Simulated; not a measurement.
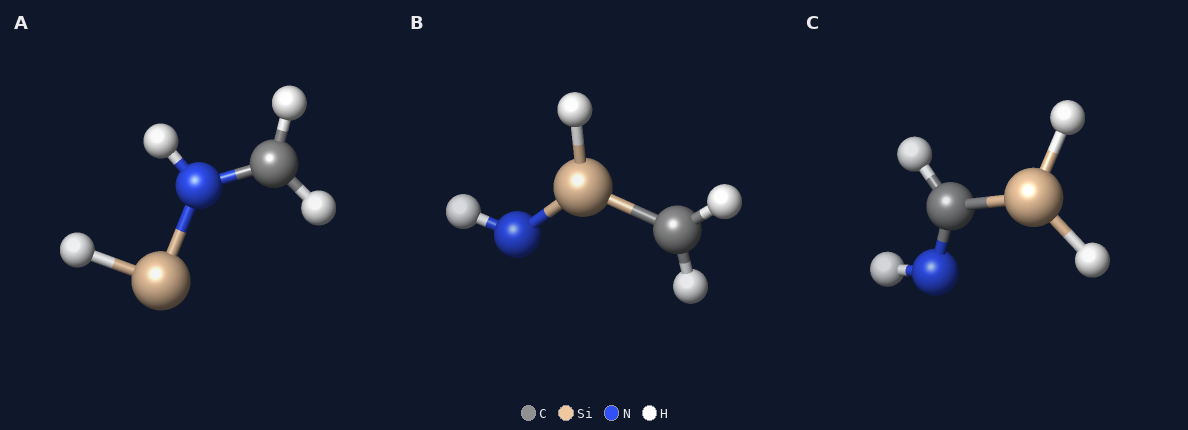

3 stationary structures of one formula. Charge 0, doublet. Geometries: PBE0-D4/def2-TZVP. Electronic energies: PBE-D4/def2-TZVPP, without zero-point energy. No frequency run is at hand to confirm each as a minimum. Each is one conformer, not always the lowest.

Question: Rank them by energy, lowest first.

Answer: A is lowest (Cs); B lies 4.2 kcal/mol above it (Cs), C lies 7.2 kcal/mol above it (C1).

Cost: 3 timed runs behind this (PBE-D4/def2-TZVPP; inputs of 7 atoms) needed 2.8 to 3.8 s of wall time each, on 2 threads of Arm Neoverse V1. The hosts were shared with other jobs. The program was a development build.
